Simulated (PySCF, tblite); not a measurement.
# CH₈B₂N₂Si: geometry, infrared bands and NMR shifts

Wanted: the infrared bands and NMR shifts of CH₈B₂N₂Si (`BN1BNC[SiH2]1`), by calculation.

Programs: tblite 0.8.0 and PySCF 2.14.0, with density-fitted response routines of our own. Each step states its level of theory. These are calculated values for one molecule in the gas phase, unless marked as measured. Atoms are numbered from 0 throughout.

### 1 Starting geometry

14 atoms, charge 0, multiplicity 1; geometry from: force field or distance geometry start.

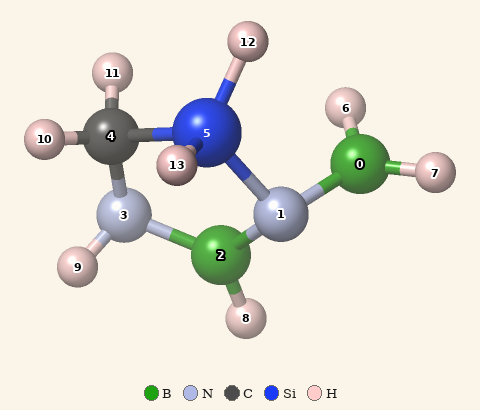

The starting geometry (boron green, nitrogen light blue, carbon dark grey, silicon blue, hydrogen pink), atoms numbered.

### 2 Geometry optimisation with GFN2-xTB

The job: settings as JSON, then the geometry in Å.

```
{"job": {"kind": "relax", "xc": "GFN2-xTB", "basis": "xTB"}, "charge": 0, "multiplicity": 1}
B      2.150100    -0.259700     0.013300
N      0.937000     0.385300     0.699000
B      0.039800    -0.748300     1.193400
N     -1.332400    -0.970500     0.510800
C     -1.461700    -0.070800    -0.612800
Si    -0.078000     1.150000    -0.530600
H      1.998100    -1.052700    -0.852900
H      3.230400     0.172300     0.223800
H      0.355800    -1.413700     2.114200
H     -2.063100    -0.732500     1.234100
H     -2.441800     0.457700    -0.609400
H     -1.373300    -0.652100    -1.560500
H      0.603100     1.295000    -1.815800
H     -0.564900     2.439600    -0.028800
```

Launch:

```sh
OMP_NUM_THREADS=1 python probes_run.py task.json out
```

One launch serves the whole session: the jobs run in the order shown.

The log of the run:

```text
step      E/eV     max force
  0    -443.12921    3.603
  1    -443.54750    2.369
  2    -443.83414    1.602
  3    -443.94593    1.060
  4    -444.06791    0.789
  5    -444.12875    0.815
  6    -444.25554    1.123
  7    -444.33845    1.079
  8    -444.41079    0.743
  9    -444.46362    0.705
 10    -444.49054    0.902
 11    -444.52217    0.564
 12    -444.54337    0.381
 13    -444.56867    0.290
 14    -444.58076    0.295
 15    -444.59727    0.366
 16    -444.61323    0.390
 17    -444.64180    0.456
 18    -444.67591    0.770
 19    -444.72072    0.919
 20    -444.77847    0.700
 21    -444.82781    0.742
 22    -444.88325    0.774
 23    -444.93280    0.725
 24    -444.96214    0.561
 25    -444.96913    0.988
 26    -445.01155    0.450
 27    -445.03916    0.351
 28    -445.09743    0.501
 29    -445.12822    0.519
 30    -445.15189    0.388
 31    -445.19022    0.518
 32    -445.22073    0.565
 33    -445.25295    0.584
 34    -445.27585    0.431
 35    -445.29545    0.513
 36    -445.31818    0.428
 37    -445.33371    0.261
 38    -445.33934    0.166
 39    -445.34227    0.129
 40    -445.34466    0.137
 41    -445.34741    0.131
 42    -445.34972    0.115
 43    -445.35134    0.084
 44    -445.35244    0.078
 45    -445.35349    0.106
 46    -445.35490    0.124
 47    -445.35688    0.129
 48    -445.35933    0.113
 49    -445.36156    0.126
 50    -445.36327    0.126
 51    -445.36463    0.099
 52    -445.36593    0.074
 53    -445.36720    0.075
 54    -445.36846    0.085
 55    -445.36981    0.115
 56    -445.37132    0.114
 57    -445.37295    0.112
 58    -445.37449    0.097
 59    -445.37578    0.095
 60    -445.37681    0.086
 61    -445.37769    0.067
 62    -445.37858    0.063
 63    -445.37943    0.060
 64    -445.38011    0.065
 65    -445.38071    0.069
 66    -445.38153    0.072
 67    -445.38267    0.080
 68    -445.38395    0.082
 69    -445.38485    0.067
 70    -445.38553    0.071
 71    -445.38634    0.068
 72    -445.38767    0.068
 73    -445.38912    0.076
 74    -445.39000    0.069
 75    -445.39034    0.035
 76    -445.39051    0.030
 77    -445.39064    0.027
 78    -445.39079    0.024
 79    -445.39099    0.021
 80    -445.39117    0.025
 81    -445.39131    0.027
 82    -445.39142    0.027
 83    -445.39152    0.024
 84    -445.39160    0.021
 85    -445.39167    0.020
 86    -445.39173    0.018
 87    -445.39177    0.014
 88    -445.39180    0.017
 89    -445.39183    0.017
 90    -445.39186    0.015
 91    -445.39188    0.012
 92    -445.39191    0.011
 93    -445.39192    0.008
```

Relaxation path: (not every step is listed)

| step | energy from step 0 (eV) | largest force (eV/Å) |
| --- | --- | --- |
| 0 | 0.0000 | 3.6035 |
| 1 | -0.4183 | 2.3685 |
| 2 | -0.7049 | 1.6019 |
| 3 | -0.8167 | 1.0603 |
| 4 | -0.9387 | 0.7895 |
| 5 | -0.9995 | 0.8150 |
| 6 | -1.1263 | 1.1230 |
| 7 | -1.2092 | 1.0792 |
| 8 | -1.2816 | 0.7425 |
| 16 | -1.4840 | 0.3898 |
| 24 | -1.8329 | 0.5615 |
| 32 | -2.0915 | 0.5646 |
| 40 | -2.2154 | 0.1374 |
| 48 | -2.2301 | 0.1126 |
| 56 | -2.2421 | 0.1140 |
| 64 | -2.2509 | 0.0649 |
| 72 | -2.2585 | 0.0677 |
| 80 | -2.2620 | 0.0246 |
| 88 | -2.2626 | 0.0168 |
| 89 | -2.2626 | 0.0168 |
| 90 | -2.2627 | 0.0146 |
| 91 | -2.2627 | 0.0123 |
| 92 | -2.2627 | 0.0108 |
| 93 | -2.2627 | 0.0077 |

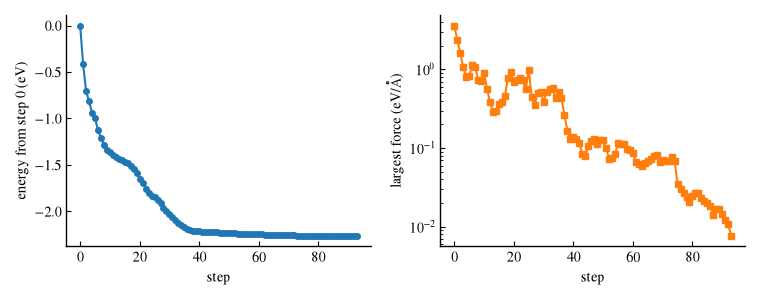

Energy and largest force along the relaxation.

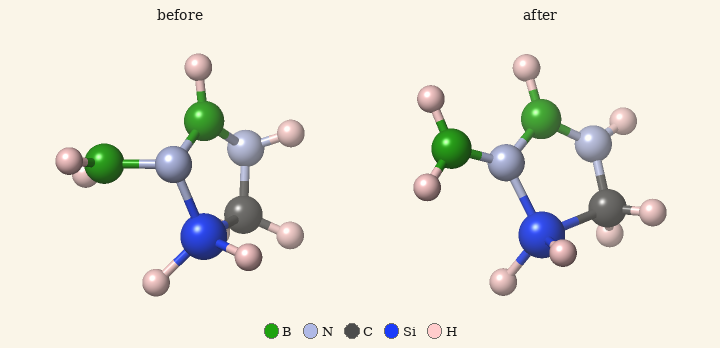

Before and after, at one scale.

Distances of close pairs at the start and the end, largest changes first:

| bond | before (Å) | after (Å) | change (Å) |
| --- | --- | --- | --- |
| B2–N3 | 1.549 | 1.383 | -0.165 |
| B0–N1 | 1.536 | 1.404 | -0.132 |
| C4–Si5 | 1.847 | 1.915 | +0.068 |
| N1–B2 | 1.528 | 1.462 | -0.066 |
| N3–H9 | 1.055 | 1.008 | -0.048 |
| C4–H11 | 1.115 | 1.095 | -0.020 |
| C4–H10 | 1.114 | 1.095 | -0.019 |
| N1–Si5 | 1.768 | 1.751 | -0.017 |

The next job starts from the end point, and lists it.

### 3 Infrared spectrum with GFN2-xTB

The job: settings as JSON, then the geometry in Å.

```
{"job": {"kind": "ir", "xc": "GFN2-xTB", "basis": "xTB"}, "charge": 0, "multiplicity": 1}
B      2.297611    -0.087840     0.300276
N      0.900594    -0.085705     0.160278
B      0.002696    -1.054377     0.786261
N     -1.333297    -0.849172     0.491996
C     -1.696048     0.260659    -0.372384
Si    -0.010621     1.066500    -0.793130
H      2.821710    -0.905127     0.956428
H      2.924251     0.739618    -0.249993
H      0.376455    -1.921609     1.471492
H     -2.100405    -1.410095     0.827459
H     -2.379654     0.939145     0.148198
H     -2.229418    -0.105030    -1.255796
H      0.315452     0.980211    -2.221185
H      0.109996     2.432349    -0.272066
```

The log of the run:

```text
mode    cm-1     km/mol
  1      92.4      0.01
  2     216.2      0.00
  3     287.8      1.20
  4     317.7      0.74
  5     371.4      5.76
  6     405.3      8.76
  7     492.3     40.33
  8     544.9     48.32
  9     591.3     54.42
 10     602.2     22.20
 11     654.4     55.41
 12     695.7     62.42
 13     757.1     70.42
 14     758.8    149.64
 15     776.1    220.85
 16     784.5     90.05
 17     858.5    172.39
 18     882.8      1.79
 19     937.7      4.87
 20    1072.0     56.84
 21    1092.3    139.55
 22    1162.7     12.08
 23    1174.5      0.79
 24    1211.9     37.68
 25    1265.3     62.59
 26    1350.8    441.41
 27    1436.4    185.32
 28    1496.5     30.78
 29    2222.9    485.24
 30    2236.1    171.68
 31    2586.9    198.67
 32    2621.7    155.73
 33    2664.2    208.38
 34    2898.5     75.47
 35    2933.2     50.77
 36    3456.2      4.49
```

Which atoms move in the most intense modes:

| cm⁻¹ | km/mol | atoms |
| --- | --- | --- |
| 776 | 220.8 | H12 43 %, H13 43 % |
| 858 | 172.4 | H7 36 %, H6 35 %, B0 27 % |
| 1351 | 441.4 | N1 44 %, B0 40 % |
| 1436 | 185.3 | N3 37 %, B2 26 % |
| 2223 | 485.2 | H12 64 %, H13 32 % |
| 2236 | 171.7 | H13 65 %, H12 33 % |
| 2587 | 198.7 | H7 85 % |
| 2664 | 208.4 | H8 90 % |

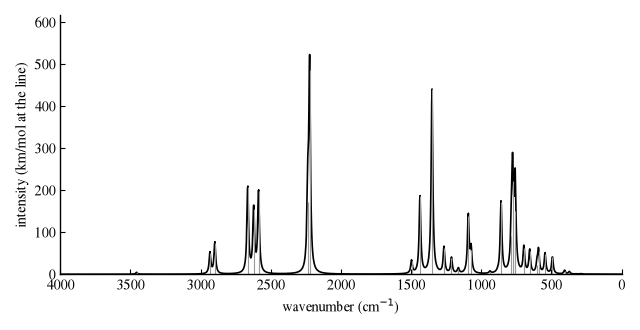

The infrared spectrum from these modes, unscaled. Lines are broadened to a width of 14 cm⁻¹ (Lorentzian).

### 4 NMR shieldings: PBE0/pcSseg-1

The job, as its differences from that of step 3:

```diff
@@ -1,2 +1,2 @@
-{"job": {"kind": "ir", "xc": "GFN2-xTB", "basis": "xTB"}, "charge": 0, "multiplicity": 1}
+{"job": {"kind": "nmr", "xc": "PBE0", "basis": "pcSseg-1"}, "charge": 0, "multiplicity": 1}
 B      2.297611    -0.087840     0.300276
```

With the program's defaults for keys left out, this is: GIAO PBE0/pcSseg-1 NMR shielding, non-relativistic, gas phase.

The log of the run:

```text
coarse grid: 11968 points
cycle   1  E = -491.2447582287  dE =  6.337e-01  |g| = 4.496e-01  |ddm| = 3.256e+00
cycle   2  E = -491.2123664108  dE =  3.239e-02  |g| = 6.006e-01  |ddm| = 8.519e-01
cycle   3  E = -491.2930618104  dE = -8.070e-02  |g| = 8.365e-02  |ddm| = 5.161e-01
cycle   4  E = -491.2945512875  dE = -1.489e-03  |g| = 2.275e-02  |ddm| = 7.104e-02
cycle   5  E = -491.2946550429  dE = -1.038e-04  |g| = 9.539e-03  |ddm| = 2.271e-02
cycle   6  E = -491.2946748579  dE = -1.981e-05  |g| = 2.648e-03  |ddm| = 8.608e-03
cycle   7  E = -491.2946764393  dE = -1.581e-06  |g| = 3.544e-04  |ddm| = 2.178e-03
final grid: 110512 points
cycle   8  E = -491.3227270789  dE = -3.006e-05  |g| = 7.789e-03  |ddm| = 2.141e-02
cycle   9  E = -491.3227141371  dE =  1.294e-05  |g| = 1.100e-02  |ddm| = 1.472e-02
cycle  10  E = -491.3227414305  dE = -2.729e-05  |g| = 9.756e-04  |ddm| = 8.276e-03
cycle  11  E = -491.3227416566  dE = -2.261e-07  |g| = 2.115e-04  |ddm| = 7.921e-04
cycle  12  E = -491.3227416654  dE = -8.819e-09  |g| = 7.540e-05  |ddm| = 1.963e-04
cycle  13  E = -491.3227416667  dE = -1.325e-09  |g| = 2.555e-05  |ddm| = 8.319e-05
cycle  14  E = -491.3227416669  dE = -1.294e-10  |g| = 8.547e-06  |ddm| = 2.143e-05
converged SCF energy = -491.3227416669

GIAO shielding tensors (ppm)
atom      isotropic    diamagn.    paramagn.     s11        s22        s33       span
  0 B       50.643     194.194    -143.552     15.979     18.417    117.532    101.553
  1 N      107.618     327.081    -219.463    -26.268     92.907    256.214    282.482
  2 B       67.968     196.858    -128.890     39.566     70.094     94.245     54.678
  3 N      158.817     321.841    -163.024     71.529    193.224    211.697    140.167
  4 C      154.145     251.113     -96.967    130.202    137.769    194.464     64.262
  5 Si     368.687     880.359    -511.672    331.753    355.065    419.243     87.491
  6 H       25.962      30.021      -4.059     23.651     26.194     28.042      4.391
  7 H       26.124      29.905      -3.781     23.641     25.953     28.777      5.136
  8 H       27.125      30.968      -3.843     25.510     26.567     29.298      3.787
  9 H       27.694      31.377      -3.682     20.836     27.245     35.002     14.166
 10 H       28.655      29.860      -1.206     24.092     26.782     35.089     10.997
 11 H       28.654      29.867      -1.213     24.095     26.780     35.087     10.992
 12 H       26.519      29.390      -2.870     23.440     24.435     31.682      8.242
 13 H       26.523      29.389      -2.866     23.447     24.434     31.687      8.239
```

It took 29 s on 1 thread of Arm Neoverse N1, shared host; peak memory 0.71 GiB.

The references, computed at this level on geometries of the same kind, shield at (ppm): 1H TMS 31.72, 13C TMS 186.9, 29Si TMS 349.2, 15N NH3 267.7, 11B BF3·OEt2 100.1. Their shielding less the atom's gives the shift. The references are single molecules in the gas phase, so shifts against H2O, NH3, PH3, H3PO4 or CFCl3 are not on the usual liquid scales and can be off by tens of ppm. Atoms listed in one row are averaged.

| atoms | environment | σ (ppm) | δ (ppm) | δ scaled to CDCl3 |
| --- | --- | --- | --- | --- |
| C4 | sp3 CH2 bonded to N and Si | 154.1 | 32.8 | 30.1 |
| H6, H7 | hydrogen on a boron bonded to N | 26.04 | 5.67 | – |
| H12, H13 | hydrogen on a silicon bonded to C, N, in a 5-membered ring | 26.52 | 5.20 | – |
| H8 | hydrogen on a boron bonded to 2 N, in a 5-membered ring | 27.12 | 4.59 | – |
| H9 | hydrogen on a nitrogen bonded to C, B, in a 5-membered ring | 27.69 | 4.02 | – |
| H10, H11 | hydrogen on an sp3 CH2 bonded to N and Si | 28.65 | 3.06 | 2.99 |
| B0 | boron bonded to N, 2 H | 50.6 | 49.4 | – |
| B2 | boron bonded to 2 N, H, in a 5-membered ring | 68.0 | 32.1 | – |
| N1 | nitrogen bonded to 2 B, Si, in a 5-membered ring | 107.6 | 160.1 | – |
| N3 | nitrogen bonded to C, B, H, in a 5-membered ring | 158.8 | 108.9 | – |
| Si5 | silicon bonded to C, N, 2 H, in a 5-membered ring | 368.7 | -19.5 | – |

The scaled column applies a straight-line fit of computed shieldings to shifts measured in CDCl3 (root-mean-square error 0.16 ppm for H, 1.9 ppm for C).

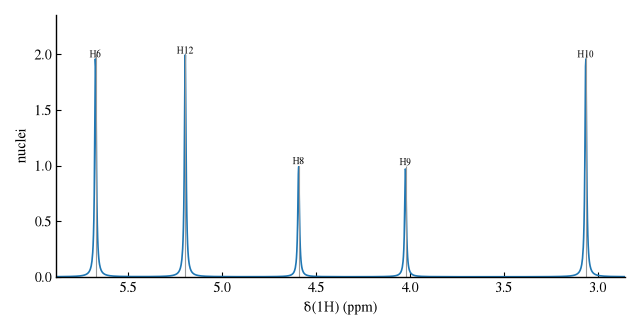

1H lines at the computed shifts, without couplings. Lines are broadened to a width of 0.01 ppm (Lorentzian).

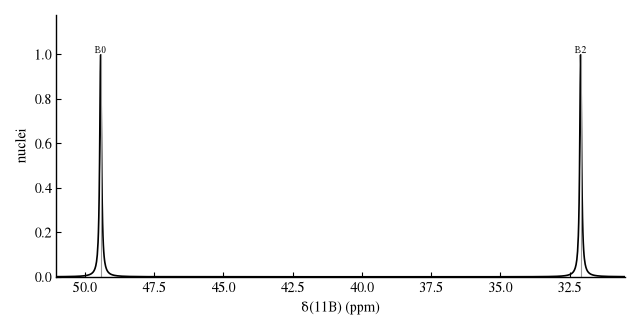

11B lines at the computed shifts, without couplings. Lines are broadened to a width of 0.08 ppm (Lorentzian).

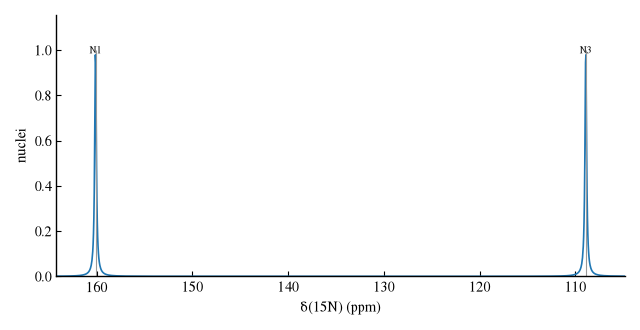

15N lines at the computed shifts, without couplings. Lines are broadened to a width of 0.20 ppm (Lorentzian).

Charges from the same density, by scheme (e):

| atoms | Mulliken | IAO | Hirshfeld | ESP fit |
| --- | --- | --- | --- | --- |
| B0 | 0.19 | 0.02 | 0.12 | 0.10 |
| N1 | -0.77 | -0.56 | -0.25 | -0.05 |
| B2 | 0.41 | 0.16 | 0.14 | 0.04 |
| N3 | -0.51 | -0.38 | -0.18 | -0.42 |
| C4 | -0.34 | -0.44 | -0.11 | -0.09 |
| Si5 | 0.74 | 0.90 | 0.41 | 0.43 |

ESP fit charges:

B0 0.10; N1 -0.05; B2 0.04; N3 -0.42; C4 -0.09; Si5 0.43; H6 -0.09; H7 -0.10; H8 -0.04; H9 0.30; H10 0.06; H11 0.06; H12 -0.11; H13 -0.11

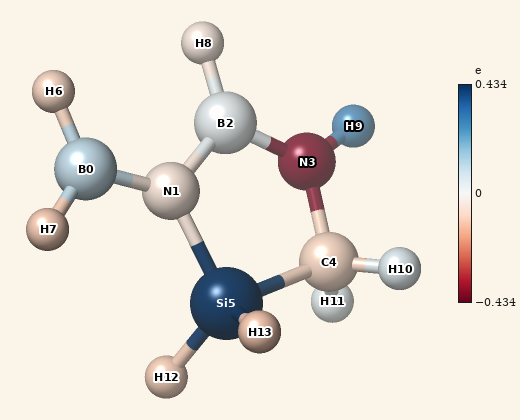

ESP fit charges, as colours on the atoms.

Mayer bond orders: B0–N1 1.25, N1–B2 0.97, B2–N3 1.29, N3–C4 0.95, C4–Si5 0.92, Si5–N1 0.90.

Ring of atoms N1, B2, N3, C4, Si5: NICS(0) -2.8, NICS(1) -2.0, NICS(1)zz -1.5 ppm (means of both faces).

### 5 What came out

| quantity | value |
| --- | --- |
| strongest single infrared mode (GFN2-xTB) | 2223 cm⁻¹, 485 km/mol |
| zero-point energy (GFN2-xTB) | 62.8 kcal/mol |
| 13C shifts against TMS (PBE0/pcSseg-1) | 32.8 ppm |
| 1H shifts against TMS (PBE0/pcSseg-1, means over atoms taken as alike) | 5.67, 5.20, 4.59, 4.02, 3.06 ppm |
| 11B shifts against BF3·OEt2 (PBE0/pcSseg-1) | 49.4, 32.1 ppm |
| 15N shifts against NH3 (PBE0/pcSseg-1) | 160.1, 108.9 ppm |
| 29Si shifts against TMS (PBE0/pcSseg-1) | -19.5 ppm |

Relaxing lowered the energy by 2.263 eV in 93 steps; the close pair that moved most is B2–N3, from 1.549 to 1.383 Å. No mode is imaginary among the 36: a minimum at this level. The strongest single mode, at 2223 cm⁻¹, moves mainly H12 and H13. GFN2-xTB is a fitted tight-binding method: band positions and strengths are rough. Its intensities can rank the bands wrongly. At PBE0/pcSseg-1: The widest tensor belongs to N1: span 282 ppm, with a paramagnetic part of -219 ppm.
